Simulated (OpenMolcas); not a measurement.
**Ce³⁺ complex: multiconfigurational calculation**

System: Ce³⁺ with 6 ligands (O; octahedron, 2.294 Å), embedded in SrO by model potentials and point charges, whose field is part of the energies.
Method: state-averaged CASSCF, active space 1 electron in the shell 4f, basis ANO-RCC-VDZP on the metal and ANO-RCC-VDZP on the ligands, DKH2 scalar Hamiltonian, spin-orbit coupling by RASSI with atomic mean-field integrals (OpenMolcas).

### Input
```
&GATEWAY
Basis set
Ce.ANO-RCC-VDZP.
Ce1 0.0 0.0 0.0 Angstrom
End of basis
Basis set
O.ANO-RCC-VDZP.
L1 2.294000 0.000000 0.000000 Angstrom
L2 0.000000 2.294000 0.000000 Angstrom
L3 0.000000 0.000000 2.294000 Angstrom
End of basis
Basis set
Sr.EMB-AIMP.Pascual.16s10p.1s1p.ECP.SrO.
PseudoCharge
* 3 symmetry-unique lattice sites within 7.6 angstrom
End of basis
Basis set
Sr.EMB-AIMP.Pascual.0s.0s.ECP.SrO.
PseudoCharge
* 24 symmetry-unique lattice sites within 7.6 angstrom
End of basis
Basis set
O.EMB-AIMP.Pascual.0s.0s.ECP.SrO.
PseudoCharge
* 16 symmetry-unique lattice sites within 7.6 angstrom
End of basis
Symmetry
XYZ
AngMom=0.0 0.0 0.0
AMFI
RICD
XField
1052 Angstrom 0
* Evjen-weighted lattice charges
&SEWARD
&RASSCF
FileOrb=start.orb
Symmetry=2
Spin=2
nActEl=1 0 0
Inactive=30 27
Ras2=0 7
CIRoot=7 7 1
SDav=7
CIMx=300
Iter=150 100
PrWF=0.3
OrbListing=Nothing
MaxOrb=0
LevShft=1.0
>>> COPY $Project.JobIph JOB001
&RASSI
NrOfJobIphs=1 7
1 2 3 4 5 6 7
IphNames
JOB001
EJob
SpinOrbit
DIPRint=1.0
SOCoupling=1000.0
Subsets=2
Property=9
'ANGMOM' 1 'ANGMOM' 2 'ANGMOM' 3 'MLTPL  1' 1 'MLTPL  1' 2 'MLTPL  1' 3
'AMFI' 1 'AMFI' 2 'AMFI' 3
SOProperty=3
'ANGMOM' 1 'ANGMOM' 2 'ANGMOM' 3
```

The file start.orb holds starting orbitals from an earlier step. A driver script formed the levels outside the program, from RASSI's spin-orbit matrix and the active-space energies, averaged over the components of each term or state.

Run as:
```bash
OMP_NUM_THREADS=1 MOLCAS_MEM=2457 MOLCAS_PROJECT=a pymolcas a.inp > a.log  # once for each step of the input, in one work folder
```

### Output (extracts)
```
--- SEWARD ---
Basis set label: CE.ANO-RCC...7S6P4D2F1G.

      Electronic valence basis set:
      ------------------
      Associated Effective Charge  58.000000 au
      Associated Actual Charge     58.000000 au
      Nuclear Model: Point charge

      Shell  nPrim  nBasis  Cartesian Spherical Contaminant
         s      25       7        X
         p      22       6        X
         d      15       4                 X
         f      11       2                 X
         g       4       1                 X
                  Relativistic Douglas-Kroll-Hess integrals:
                    - DKH order of Hamiltonian: 2
                    - DKH order of Properties : 0
                  Atomic mean-field integrals
--- RASSCF ---
Wave function specifications:
      -----------------------------

      Number of closed shell electrons         114
      Number of electrons in active shells       1
      Max number of holes in RAS1 space          0
      Max nr of electrons in RAS3 space          0
      Number of inactive orbitals               57
      Number of active orbitals                  7
      Number of secondary orbitals             112
      Spin quantum number                      0.5
      State symmetry                             2
Orbital specifications:
      -----------------------

      Symmetry species                           1   2
                                                ag  au
      Frozen orbitals                            0   0
      Inactive orbitals                         30  27
      Active orbitals                            0   7
      RAS1 orbitals                              0   0
      RAS2 orbitals                              0   7
      RAS3 orbitals                              0   0
      Secondary orbitals                        60  52
      Deleted orbitals                           0   0
      Number of basis functions                 90  86
      Number of CSFs                             7
      Number of root(s) required                 7
      Iter CI   SX   CI       RASSCF       Energy    max ROT     max BLB   max BLB  Level Ln srch  Step   QN
          iter iter root      energy       change     param      element    value   shift minimum  type update
 Nr of preliminary CI iterations:   1
      Total energies have been shifted. Add                -9000.00 au
        1   1    9    0  -308.17024149    0.00E+00  -7.60E-02   26  68 2 -5.11E-01*  0.68   0.00    SX    NO
        2   1   10    0  -309.92882730   -1.76E+00* -5.54E-02   30  33 1  2.03E-01*  0.71   0.00    SX    NO
        3   1   10    0  -310.21530018   -2.86E-01*  2.43E-02   30  33 1  8.44E-02*  0.78   0.00    SX    NO
        4   1   10    0  -310.25866355   -4.34E-02* -1.28E-02   30  33 1  4.54E-02*  0.80   0.00    SX    NO
        5   1    9    0  -310.27152499   -1.29E-02* -1.43E-02   30  33 1  2.41E-02*  0.82   2.26    LS   YES
        6   1    9    0  -310.27727090   -5.75E-03* -2.13E-03   12  44 2 -6.89E-03*  0.83   1.12    QN   YES
        7   1    8    0  -310.27776829   -4.97E-04* -1.20E-03   12  44 2 -2.70E-03*  0.83   1.57    LS   YES
        8   1    8    0  -310.27784367   -7.54E-05* -1.20E-03   30  33 1 -2.16E-03*  0.83   1.01    QN   YES
        9   1    8    0  -310.27790538   -6.17E-05*  5.21E-04   30  33 1 -1.07E-03*  0.83   1.44    LS   YES
       10   1    7    0  -310.27791162   -6.24E-06* -2.17E-04   11  47 1  1.05E-03*  0.83   1.00    QN   YES
       11   1    7    0  -310.27791725   -5.63E-06* -1.49E-04   30  33 1 -2.94E-04*  0.83   1.69    LS   YES
       12   1    6    0  -310.27791835   -1.10E-06*  8.06E-05    8  46 2  4.26E-04*  0.83   1.00    QN   YES
       13   1    6    0  -310.27791890   -5.49E-07*  5.10E-05   30  33 1 -1.02E-04*  0.83   1.29    QN   YES
       14   1    5    0  -310.27791896   -6.42E-08*  7.65E-05   30  33 1 -4.04E-05   0.83   2.50    LS   YES
       15   1    6    0  -310.27791888    7.89E-08* -4.30E-05   12  48 1  1.57E-04*  0.83   0.20    LS   YES
       16   1    5    0  -310.27791896   -7.75E-08* -1.06E-05    8  46 2 -8.11E-05   0.83   1.38    QN   YES
       17   1    5    0  -310.27791898   -1.79E-08*  6.37E-06    9  47 2 -1.70E-05   0.83   1.35    QN   YES
       18   1    4    0  -310.27791897    9.39E-09  -3.93E-06   19  31 1 -8.02E-06   0.83   0.07    QN   YES
      Convergence after 18 iterations
       19   1    4    0  -310.27791896    5.08E-09  -3.93E-06   20  34 1 -4.39E-06   0.83   0.07    QN   YES
      Natural orbitals and occupation numbers for root  1
      sym 2:   0.000000   1.000000   0.000000  -0.000000   0.000000  -0.000000   0.000000
      Natural orbitals and occupation numbers for root  2
      sym 2:   0.000000   0.000000   0.000000  -0.000000   1.000000  -0.000000   0.000000
      Natural orbitals and occupation numbers for root  3
      sym 2:   0.000000   0.000000   1.000000   0.000000   0.000000   0.000000   0.000000
::    RASSCF root number  1 Total energy:  -9310.28675451
::    RASSCF root number  2 Total energy:  -9310.28071917
::    RASSCF root number  3 Total energy:  -9310.28071917
::    RASSCF root number  4 Total energy:  -9310.28071917
::    RASSCF root number  5 Total energy:  -9310.27217357
::    RASSCF root number  6 Total energy:  -9310.27217357
::    RASSCF root number  7 Total energy:  -9310.27217357
--- RASSI ---
SPIN-FREE ENERGIES:
  (Shifted by EMIN (a.u.) =      -9310.2867545057)

 SF State       Relative EMIN(au)   Rel lowest level(eV)    D:o, cm**(-1)

     1             0.0000000000        0.0000000000              0.0000
     2             0.0060353328        0.1642297733           1324.6025
     3             0.0060353328        0.1642297733           1324.6025
     4             0.0060353328        0.1642297733           1324.6025
     5             0.0145809339        0.3967674253           3200.1451
     6             0.0145809339        0.3967674253           3200.1451
     7             0.0145809339        0.3967674253           3200.1451
     Dipole printing threshold changed to   1.00000000E+00
Eigenvalues of complex Hamiltonian:
   -----------------------------------
  (Shifted by EMIN (a.u.) =      -9310.2867545057)

 SO State       Relative EMIN(au)   Rel lowest level(eV)    D:o, cm**(-1)

     1            -0.0033773914        0.0000000000              0.0000
     2            -0.0033773914        0.0000000000              0.0000
     3             0.0038032716        0.1953957942           1575.9734
     4             0.0038032716        0.1953957942           1575.9734
     5             0.0038032717        0.1953957962           1575.9734
     6             0.0038032717        0.1953957962           1575.9734
     7             0.0079099668        0.3071446628           2477.2888
     8             0.0079099668        0.3071446628           2477.2888
     9             0.0154212397        0.5115368109           4125.8226
    10             0.0154212397        0.5115368109           4125.8226
    11             0.0154212398        0.5115368130           4125.8226
    12             0.0154212398        0.5115368130           4125.8226
    13             0.0188672021        0.6053062239           4882.1239
    14             0.0188672021        0.6053062239           4882.1239
Weights of the five most important spin-orbit-free states for each spin-orbit state.

 SO State  Total energy (au)           Spin-free states, spin, and weights
 -------------------------------------------------------------------------------------------------------
    1        -0.003377       1 0.5  0.7008    2 0.5  0.0997    3 0.5  0.0997    4 0.5  0.0997    5 0.5  0.0000
    2        -0.003377       1 0.5  0.7008    2 0.5  0.0997    3 0.5  0.0997    4 0.5  0.0997    5 0.5  0.0000
    3         0.003803       4 0.5  0.4916    3 0.5  0.1611    5 0.5  0.1402    6 0.5  0.1154    2 0.5  0.0905
    4         0.003803       4 0.5  0.4914    3 0.5  0.1620    5 0.5  0.1404    6 0.5  0.1151    2 0.5  0.0898
    5         0.003803       2 0.5  0.4057    3 0.5  0.3335    7 0.5  0.1699    6 0.5  0.0561    5 0.5  0.0308
    6         0.003803       2 0.5  0.4050    3 0.5  0.3343    7 0.5  0.1700    6 0.5  0.0558    5 0.5  0.0310
    7         0.007910       1 0.5  0.2992    4 0.5  0.2336    3 0.5  0.2336    2 0.5  0.2336    6 0.5  0.0000
    8         0.007910       1 0.5  0.2992    4 0.5  0.2336    3 0.5  0.2336    2 0.5  0.2336    6 0.5  0.0000
    9         0.015421       7 0.5  0.4954    2 0.5  0.1294    3 0.5  0.1273    6 0.5  0.1272    5 0.5  0.1206
   10         0.015421       7 0.5  0.4954    2 0.5  0.1295    3 0.5  0.1273    6 0.5  0.1272    5 0.5  0.1206
   11         0.015421       5 0.5  0.3749    6 0.5  0.3683    4 0.5  0.1711    3 0.5  0.0439    2 0.5  0.0417
   12         0.015421       5 0.5  0.3749    6 0.5  0.3683    4 0.5  0.1711    3 0.5  0.0439    2 0.5  0.0418
```

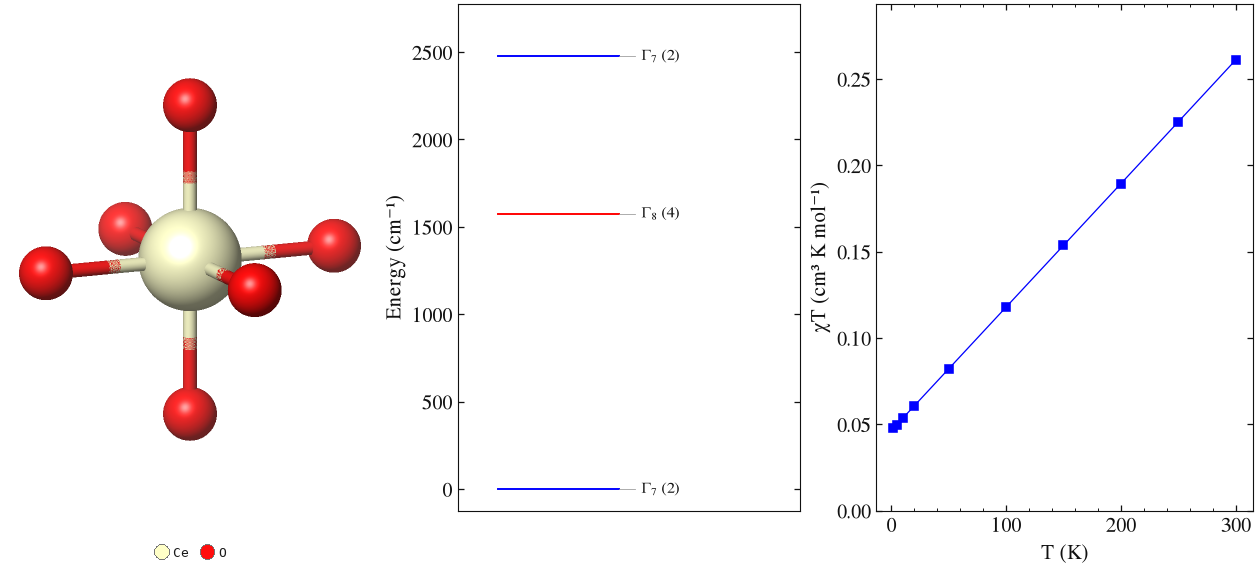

*Ce³⁺ (4f) as a dopant in SrO, a cluster with its 6 nearest O²⁻ at 2.294 Å (octahedron) embedded in model potentials and point charges; the geometry was set, not optimised, and its levels and susceptibility. Labels give the representation in O, Td, D4 or D3 as the site allows (double group for half-integer spin) where it could be assigned and, in brackets, the degeneracy; spin-free states, where drawn, share the zero of the spin-orbit levels. Powder susceptibility by Van Vleck's formula.*

The ground level is Γ₇, a Kramers doublet, 100 % from states of spin multiplicity 2, effective J = 2.62, with |mJ| = 3/2 the largest share (79 %). Its principal g values are 0.70, 0.70 and 0.70, isotropic. The next level lies at 1,580 cm⁻¹ (Γ₈). The lowest J multiplet spreads over 1,580 cm⁻¹. χT is 0.0477 cm³ K mol⁻¹ at 2 K and 0.261 at 300 K, an effective moment of 1.45 μB. The active orbitals hold 98 to 100 % metal character (Löwdin), and the Mulliken charge of the metal is +2.36.

### Key numbers

- outcome: converged
- energy of the lowest spin-free term: −9310.28675 hartree
- energy of the lowest spin-orbit level: −9310.29013 hartree
- largest spread among components of a term: 0.0 cm⁻¹
- hardware: 1 thread of Arm Neoverse V1, 24 GiB of memory available, shared host
- wall time: 22 s
- peak memory: 0.6 GiB

### Remarks

To bear in mind: the geometry is set by hand, with no relaxation.
